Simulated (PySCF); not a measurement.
# H₁₂RhO₆ (+3): NMR shieldings

What do calculations give for the NMR shieldings of H₁₂RhO₆ (+3) (`[OH2]->[Rh+3](<-[OH2])(<-[OH2])(<-[OH2])(<-[OH2])<-[OH2]`)?

Computed with PySCF 2.14.0 and routines of our own; the level stands in each step. Atoms count from 0.

## 1. The system as given

19 atoms, charge 3, multiplicity 1; geometry from: GFN2-xTB.

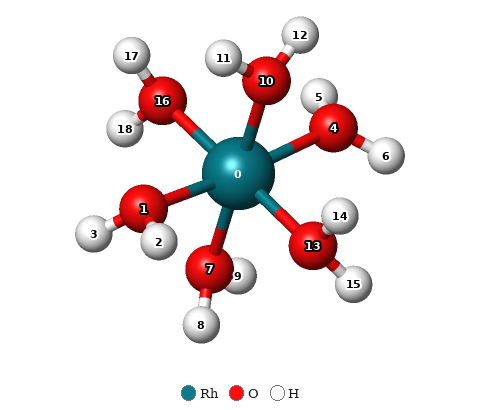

The starting geometry (rhodium blue, oxygen red, hydrogen white); sticks join atoms by distance alone.

## 2. NMR shieldings: PBE0/pcJ-1 Rh:dyall-v2z, spin-free

The job: settings as JSON, then the geometry in Å.

```
{"job": {"xc": "PBE0", "basis": {"default": "pcJ-1", "Rh": "dyall-v2z"}, "rel": "sf", "two": true, "kind": "hnmr"}, "charge": 3, "multiplicity": 1}
Rh    -0.018650    -0.006080     0.009600
O     -0.055030     0.101630     2.039440
H     -0.200330     0.985710     2.418690
H      0.643620    -0.325020     2.562720
O     -0.143230    -0.176800    -2.029520
H      0.029170    -1.045440    -2.429320
H      0.117700     0.510120    -2.661700
O      2.034840    -0.028640     0.062720
H      2.502560     0.630600     0.602680
H      2.557790    -0.153320    -0.746300
O     -2.050350     0.057890    -0.002750
H     -2.550700    -0.256480     0.769240
H     -2.503250    -0.247380    -0.807470
O     -0.126670     2.034940     0.031260
H     -1.031720     2.390060    -0.025290
H      0.437360     2.598590    -0.523030
O      0.072170    -2.048060     0.016420
H     -0.631920    -2.562050     0.445920
H      0.916630    -2.460280     0.266680
```

With the program's defaults for keys left out, this is: PBE0/pcJ-1 Rh:dyall-v2z GIAO NMR shielding, X2C without spin-orbit coupling but with the spin-dependent field terms, Gaussian nuclei, gas phase.

Launch:

```sh
$ OMP_NUM_THREADS=1 python heavy_run.py task.json out
```

One launch serves the whole session: the jobs run in the order shown.

The program printed:

```text
spin-free SCF
coarse grid: 68920 points
cycle   1  E = -5237.0669902767  dE =  4.631e+00  |g| = 3.945e+00  |ddm| = 5.719e+00
cycle   2  E = -5225.7285897889  dE =  1.134e+01  |g| = 1.090e+01  |ddm| = 9.839e+00
cycle   3  E = -5235.7738600769  dE = -1.005e+01  |g| = 5.031e+00  |ddm| = 6.698e+00
cycle   4  E = -5238.4818191090  dE = -2.708e+00  |g| = 3.417e+00  |ddm| = 2.662e+00
cycle   5  E = -5240.6758193142  dE = -2.194e+00  |g| = 4.864e-01  |ddm| = 1.777e+00
cycle   6  E = -5240.6857905907  dE = -9.971e-03  |g| = 4.795e-01  |ddm| = 4.670e-01
cycle   7  E = -5240.7228773383  dE = -3.709e-02  |g| = 4.160e-02  |ddm| = 2.193e-01
cycle   8  E = -5240.7231941434  dE = -3.168e-04  |g| = 2.022e-02  |ddm| = 3.701e-02
cycle   9  E = -5240.7232428695  dE = -4.873e-05  |g| = 1.274e-02  |ddm| = 1.487e-02
cycle  10  E = -5240.7232717479  dE = -2.888e-05  |g| = 3.550e-03  |ddm| = 7.029e-03
cycle  11  E = -5240.7232758539  dE = -4.106e-06  |g| = 1.118e-03  |ddm| = 3.844e-03
final grid: 145936 points
cycle  12  E = -5240.7233350209  dE = -2.187e-06  |g| = 2.135e-03  |ddm| = 2.941e-03
cycle  13  E = -5240.7233349675  dE =  5.338e-08  |g| = 1.754e-03  |ddm| = 1.658e-03
cycle  14  E = -5240.7233353284  dE = -3.610e-07  |g| = 8.346e-04  |ddm| = 1.192e-03
cycle  15  E = -5240.7233354251  dE = -9.664e-08  |g| = 3.666e-04  |ddm| = 5.530e-04
cycle  16  E = -5240.7233354481  dE = -2.299e-08  |g| = 7.234e-05  |ddm| = 1.862e-04
cycle  17  E = -5240.7233354521  dE = -4.035e-09  |g| = 4.814e-05  |ddm| = 1.214e-04
converged SCF energy = -5240.7233354521
two-component SCF
cycle   1  E = -5240.7233354524  dE = -5.241e+03  |FDS-SDF| = 4.814e-05
cycle   2  E = -5240.7233354533  dE = -8.913e-10  |FDS-SDF| = 6.024e-05
converged, E = -5240.7233354533

Field gradients (au) and densities at the nuclei (bohr^-3)
atom        Vxx        Vyy        Vzz        centre      nuclear mean
  0 Rh    -0.0087    -0.1548     0.1635     119189.038     116855.466
  1 O      0.6314     1.1067    -1.7380        310.545        310.535
  2 H     -0.1630    -0.2283     0.3913          0.423          0.423
  3 H     -0.1675    -0.2293     0.3968          0.424          0.424
  4 O      0.6767     1.1637    -1.8404        310.456        310.446
  5 H     -0.1655    -0.2307     0.3962          0.422          0.422
  6 H     -0.1682    -0.2370     0.4052          0.425          0.425
  7 O      0.6296     1.1431    -1.7727        310.504        310.494
  8 H     -0.1647    -0.2307     0.3954          0.424          0.424
  9 H     -0.1663    -0.2318     0.3981          0.424          0.424
 10 O      0.6204     1.0977    -1.7181        310.528        310.518
 11 H     -0.1669    -0.2268     0.3937          0.422          0.422
 12 H     -0.1664    -0.2262     0.3927          0.421          0.421
 13 O      0.6085     1.1094    -1.7178        310.543        310.533
 14 H     -0.1628    -0.2250     0.3878          0.422          0.422
 15 H     -0.1687    -0.2304     0.3991          0.425          0.425
 16 O      0.6187     1.1056    -1.7243        310.539        310.529
 17 H     -0.1656    -0.2307     0.3963          0.424          0.424
 18 H     -0.1656    -0.2279     0.3935          0.424          0.424
without picture change
  0 Rh                           0.1545                    239921.795

Core orbital energies (eV)
atom   shell        mean    spread
  0 Rh 1s       -23103.448   0.000
  0 Rh 2s        -3385.349   0.000
  0 Rh 3s         -628.353   0.000
  0 Rh 4s         -104.438   0.000
  0 Rh 2p1/2     -3035.181   0.000
  0 Rh 2p3/2     -3035.171   0.010
  0 Rh 3p1/2      -512.284   0.000
  0 Rh 3p3/2      -512.261   0.022
  0 Rh 4p1/2       -70.987   0.000
  0 Rh 4p3/2       -70.920   0.069
  0 Rh 3d3/2      -326.263   0.002
  0 Rh 3d5/2      -326.245   0.008

vertical triplet (scalar unrestricted SCF): 2.105 eV

Shielding tensors (ppm)
atom      isotropic    diamagn.    paramagn.     s11        s22        s33       span
  0 Rh   -11403.25     4123.60   -15526.85  -11661.48  -11467.87  -11080.41     581.07
  1 O       442.49      382.10       60.39     299.96     387.58     639.93     339.97
  2 H        28.52       26.25        2.27      17.69      21.27      46.59      28.89
  3 H        28.26       26.41        1.85      17.90      21.01      45.88      27.98
  4 O       440.34      383.45       56.88     305.01     374.58     641.41     336.40
  5 H        28.47       26.47        1.99      17.96      20.95      46.48      28.52
  6 H        28.19       26.78        1.41      18.12      20.71      45.73      27.61
  7 O       444.69      383.11       61.58     303.17     391.70     639.20     336.02
  8 H        28.47       26.76        1.71      18.03      21.02      46.36      28.32
  9 H        28.29       26.72        1.56      17.85      21.05      45.97      28.12
 10 O       438.12      382.35       55.76     300.45     376.86     637.05     336.60
 11 H        27.95       26.19        1.76      17.37      20.87      45.62      28.26
 12 H        28.23       26.10        2.13      17.42      20.91      46.36      28.94
 13 O       436.51      382.40       54.11     299.01     379.04     631.48     332.46
 14 H        28.35       26.24        2.11      17.36      21.16      46.54      29.18
 15 H        27.96       26.67        1.28      17.76      20.76      45.35      27.60
 16 O       439.49      382.14       57.35     300.58     387.27     630.63     330.05
 17 H        28.07       26.30        1.77      17.50      20.75      45.97      28.47
 18 H        28.31       26.39        1.92      17.66      21.26      46.01      28.35
```

Run time: 12 min. Hardware: 1 thread of Arm Neoverse V2, shared host; peak memory 2.6 GiB.

## 3. NMR shieldings: PBE0/pcJ-1 Rh:dyall-v2z, non-relativistic

Settings changed since step 2:

```diff
@@ -1,2 +1,2 @@
-{"job": {"xc": "PBE0", "basis": {"default": "pcJ-1", "Rh": "dyall-v2z"}, "rel": "sf", "two": true, "kind": "hnmr"}, "charge": 3, "multiplicity": 1}
+{"job": {"xc": "PBE0", "basis": {"default": "pcJ-1", "Rh": "dyall-v2z"}, "rel": "nr", "kind": "hnmr"}, "charge": 3, "multiplicity": 1}
 Rh    -0.018650    -0.006080     0.009600
```

Method: PBE0/pcJ-1 Rh:dyall-v2z GIAO NMR shielding, non-relativistic, Gaussian nuclei, gas phase.

The program printed:

```text
non-relativistic SCF
coarse grid: 68920 points
cycle   1  E = -5140.5350250862  dE = -8.711e+01  |g| = 7.005e+00  |ddm| = 6.018e+00
cycle   2  E = -5128.2971310254  dE =  1.224e+01  |g| = 1.210e+01  |ddm| = 1.022e+01
cycle   3  E = -5144.6572068388  dE = -1.636e+01  |g| = 8.616e-01  |ddm| = 8.253e+00
cycle   4  E = -5144.5629743966  dE =  9.423e-02  |g| = 1.175e+00  |ddm| = 1.067e+00
cycle   5  E = -5144.7942464836  dE = -2.313e-01  |g| = 1.399e-01  |ddm| = 5.748e-01
cycle   6  E = -5144.7971816309  dE = -2.935e-03  |g| = 6.561e-02  |ddm| = 1.134e-01
cycle   7  E = -5144.7976827816  dE = -5.012e-04  |g| = 2.479e-02  |ddm| = 3.120e-02
cycle   8  E = -5144.7977858323  dE = -1.031e-04  |g| = 5.351e-03  |ddm| = 1.330e-02
cycle   9  E = -5144.7977903622  dE = -4.530e-06  |g| = 3.648e-03  |ddm| = 4.895e-03
cycle  10  E = -5144.7977925755  dE = -2.213e-06  |g| = 1.119e-03  |ddm| = 1.769e-03
final grid: 145936 points
cycle  11  E = -5144.7978122164  dE =  1.170e-07  |g| = 2.141e-03  |ddm| = 2.738e-03
cycle  12  E = -5144.7978102175  dE =  1.999e-06  |g| = 4.480e-03  |ddm| = 3.143e-03
cycle  13  E = -5144.7978128889  dE = -2.671e-06  |g| = 3.994e-04  |ddm| = 2.033e-03
cycle  14  E = -5144.7978129140  dE = -2.503e-08  |g| = 1.060e-04  |ddm| = 2.135e-04
cycle  15  E = -5144.7978129175  dE = -3.510e-09  |g| = 5.260e-05  |ddm| = 1.156e-04
converged SCF energy = -5144.7978129175
check of the scalar solution
cycle   1  E = -5144.7978129175  dE = -5.145e+03  |FDS-SDF| = 5.260e-05
cycle   2  E = -5144.7978129178  dE = -2.401e-10  |FDS-SDF| = 7.116e-05
converged, E = -5144.7978129178

Field gradients (au) and densities at the nuclei (bohr^-3)
atom        Vxx        Vyy        Vzz        centre      nuclear mean
  0 Rh    -0.0052    -0.1440     0.1492      63323.050      63145.875
  1 O      0.6183     1.1091    -1.7274        307.982        307.969
  2 H     -0.1634    -0.2284     0.3919          0.423          0.423
  3 H     -0.1679    -0.2295     0.3975          0.424          0.424
  4 O      0.6624     1.1674    -1.8298        307.894        307.881
  5 H     -0.1660    -0.2309     0.3969          0.422          0.422
  6 H     -0.1686    -0.2372     0.4059          0.425          0.425
  7 O      0.6137     1.1471    -1.7608        307.941        307.928
  8 H     -0.1652    -0.2309     0.3960          0.424          0.424
  9 H     -0.1668    -0.2319     0.3987          0.424          0.424
 10 O      0.6070     1.1000    -1.7070        307.966        307.953
 11 H     -0.1674    -0.2270     0.3944          0.422          0.422
 12 H     -0.1669    -0.2264     0.3933          0.421          0.421
 13 O      0.5942     1.1121    -1.7063        307.980        307.967
 14 H     -0.1633    -0.2252     0.3884          0.422          0.422
 15 H     -0.1691    -0.2306     0.3997          0.425          0.425
 16 O      0.6040     1.1086    -1.7126        307.976        307.963
 17 H     -0.1660    -0.2309     0.3969          0.424          0.424
 18 H     -0.1661    -0.2280     0.3942          0.424          0.424

Core orbital energies (eV)
atom   shell        mean    spread
  0 Rh 1s       -22469.472   0.000
  0 Rh 2s        -3230.550   0.000
  0 Rh 3s         -597.659   0.000
  0 Rh 4s          -98.637   0.000
  0 Rh 2p        -2994.116   0.015
  0 Rh 3p         -503.585   0.034
  0 Rh 4p          -69.390   0.097
  0 Rh 3d         -330.631   0.022

Shielding tensors (ppm)
atom      isotropic    diamagn.    paramagn.     s11        s22        s33       span
  0 Rh   -11993.98     4400.20   -16394.17  -12243.96  -12064.25  -11673.71     570.26
  1 O       436.98      384.60       52.38     297.08     381.39     632.47     335.39
  2 H        28.50       26.29        2.22      17.80      21.25      46.46      28.66
  3 H        28.24       26.45        1.78      17.98      20.99      45.74      27.76
  4 O       435.63      385.94       49.69     302.19     369.05     635.66     333.47
  5 H        28.47       26.52        1.95      18.07      20.94      46.41      28.34
  6 H        28.19       26.82        1.37      18.20      20.70      45.67      27.47
  7 O       439.78      385.61       54.17     300.29     386.60     632.45     332.16
  8 H        28.47       26.80        1.67      18.13      21.01      46.26      28.13
  9 H        28.28       26.77        1.51      17.94      21.03      45.87      27.93
 10 O       432.67      384.86       47.81     297.47     370.51     630.02     332.55
 11 H        27.95       26.24        1.71      17.46      20.87      45.51      28.05
 12 H        28.22       26.15        2.07      17.52      20.90      46.24      28.72
 13 O       431.15      384.91       46.25     295.96     373.15     624.35     328.39
 14 H        28.34       26.29        2.05      17.46      21.13      46.41      28.95
 15 H        27.94       26.71        1.23      17.84      20.75      45.23      27.39
 16 O       433.97      384.65       49.32     297.54     381.33     623.05     325.51
 17 H        28.05       26.35        1.71      17.59      20.74      45.84      28.25
 18 H        28.29       26.44        1.86      17.76      21.25      45.88      28.13
```

Wall time 3.6 min (1 thread of Arm Neoverse V2, shared host); peak memory 2 GiB.

## 4. NMR shieldings: GIAO PBE0/pcJ-1 Rh:def2-TZVP, core potentials from Rb on, else non-relativistic

Settings changed since step 3:

```diff
@@ -1,2 +1,2 @@
-{"job": {"xc": "PBE0", "basis": {"default": "pcJ-1", "Rh": "dyall-v2z"}, "rel": "nr", "kind": "hnmr"}, "charge": 3, "multiplicity": 1}
+{"job": {"xc": "PBE0", "basis": {"default": "pcJ-1", "Rh": "def2-TZVP"}, "rel": "ecp", "pop": false, "kind": "hnmr"}, "charge": 3, "multiplicity": 1}
 Rh    -0.018650    -0.006080     0.009600
```

With the program's defaults for keys left out, this is: GIAO PBE0/pcJ-1 Rh:def2-TZVP NMR shielding, scalar-relativistic core potentials on the heavy atoms, no spin-orbit coupling, gas phase.

The program printed:

```text
coarse grid: 68920 points
cycle   1  E = -566.3939627071  dE = -6.119e+00  |g| = 2.455e+00  |ddm| = 4.913e+00
cycle   2  E = -554.5665972486  dE =  1.183e+01  |g| = 5.210e+00  |ddm| = 7.289e+00
cycle   3  E = -566.3236805324  dE = -1.176e+01  |g| = 2.473e+00  |ddm| = 7.263e+00
cycle   4  E = -566.8572668137  dE = -5.336e-01  |g| = 1.828e+00  |ddm| = 4.467e-01
cycle   5  E = -567.2508790657  dE = -3.936e-01  |g| = 1.260e+00  |ddm| = 8.173e-01
cycle   6  E = -567.4814416396  dE = -2.306e-01  |g| = 6.159e-01  |ddm| = 5.913e-01
cycle   7  E = -567.5456628007  dE = -6.422e-02  |g| = 1.649e-01  |ddm| = 2.641e-01
cycle   8  E = -567.5507492512  dE = -5.086e-03  |g| = 6.022e-02  |ddm| = 9.562e-02
cycle   9  E = -567.5513195840  dE = -5.703e-04  |g| = 2.463e-02  |ddm| = 3.408e-02
cycle  10  E = -567.5514212071  dE = -1.016e-04  |g| = 3.704e-03  |ddm| = 1.434e-02
cycle  11  E = -567.5514232775  dE = -2.070e-06  |g| = 2.002e-03  |ddm| = 2.827e-03
final grid: 145936 points
cycle  12  E = -567.5514060881  dE =  8.171e-07  |g| = 3.192e-03  |ddm| = 3.393e-03
cycle  13  E = -567.5514032408  dE =  2.847e-06  |g| = 5.228e-03  |ddm| = 4.143e-03
cycle  14  E = -567.5514077697  dE = -4.529e-06  |g| = 2.085e-04  |ddm| = 2.599e-03
cycle  15  E = -567.5514077763  dE = -6.519e-09  |g| = 5.387e-05  |ddm| = 1.175e-04
cycle  16  E = -567.5514077768  dE = -5.361e-10  |g| = 1.916e-05  |ddm| = 4.071e-05
converged SCF energy = -567.5514077768

GIAO shielding tensors (ppm)
atom      isotropic    diamagn.    paramagn.     s11        s22        s33       span
  0 Rh         nan         nan         nan        nan        nan        nan        nan
  1 O      441.689     394.209      47.479    295.376    385.968    643.723    348.347
  2 H       28.573      26.875       1.697     17.328     21.609     46.781     29.452
  3 H       28.312      26.964       1.348     17.582     21.331     46.024     28.443
  4 O      440.196     394.790      45.406    300.722    373.279    646.586    345.863
  5 H       28.528      27.016       1.513     17.647     21.183     46.755     29.108
  6 H       28.259      27.166       1.093     17.865     20.989     45.924     28.060
  7 O      444.177     394.569      49.608    298.669    390.705    643.158    344.489
  8 H       28.538      27.254       1.284     17.769     21.320     46.525     28.756
  9 H       28.342      27.166       1.176     17.533     21.405     46.089     28.557
 10 O      437.764     394.837      42.926    296.082    375.203    642.005    345.923
 11 H       27.995      26.780       1.215     17.073     21.089     45.824     28.751
 12 H       28.259      26.759       1.500     17.064     21.096     46.616     29.552
 13 O      436.111     394.503      41.609    294.612    377.777    635.946    341.335
 14 H       28.398      26.900       1.498     16.950     21.400     46.843     29.893
 15 H       28.021      27.135       0.886     17.529     21.046     45.489     27.960
 16 O      438.840     394.215      44.625    296.054    386.073    634.394    338.341
 17 H       28.103      26.851       1.252     17.148     21.029     46.133     28.984
 18 H       28.367      27.014       1.352     17.375     21.548     46.176     28.801
```

Run time: 66 s. Hardware: 1 thread of Arm Neoverse V2, shared host; peak memory 1.7 GiB.

An atom whose core is replaced by a potential has no meaningful shielding, so its row holds no numbers.

## 5. Shieldings side by side

```
                                                                                    run       Rh0    O16     O1    O10    O13     O7     O4     time
             step 2, PBE0/pcJ-1 Rh:dyall-v2z, spin-free with spin-dependent field terms  -11403.3  439.5  442.5  438.1  436.5  444.7  440.3   12 min
                                      step 3, PBE0/pcJ-1 Rh:dyall-v2z, non-relativistic  -11994.0  434.0  437.0  432.7  431.2  439.8  435.6  3.6 min
step 4, GIAO PBE0/pcJ-1 Rh:def2-TZVP, core potentials from Rb on, else non-relativistic         –  438.8  441.7  437.8  436.1  444.2  440.2     66 s
```

## 6. Outcome

| quantity | value |
| --- | --- |
| shieldings (step 2, PBE0/pcJ-1 Rh:dyall-v2z, spin-free with spin-dependent field terms) | Rh0 -11403.3, O1 442.5, O4 440.3, O7 444.7, O10 438.1, O13 436.5, O16 439.5 ppm |
| shieldings (step 3, PBE0/pcJ-1 Rh:dyall-v2z, non-relativistic) | Rh0 -11994.0, O1 437.0, O4 435.6, O7 439.8, O10 432.7, O13 431.2, O16 434.0 ppm |
| shieldings (step 4, GIAO PBE0/pcJ-1 Rh:def2-TZVP, core potentials from Rb on, else non-relativistic) | O1 441.7, O4 440.2, O7 444.2, O10 437.8, O13 436.1, O16 438.8 ppm |

In words: In step 2, Rh0 has the widest tensor, 581 ppm. The steps not marked spin–orbit leave spin-orbit coupling out. Rh0 moves most between the runs, by 591 ppm; the labels say what changes from run to run. No run holds spin-orbit coupling, which is large for shieldings at and beside heavy atoms. The geometry comes from tight binding, which is rough for metal atoms, and these values hang on it.
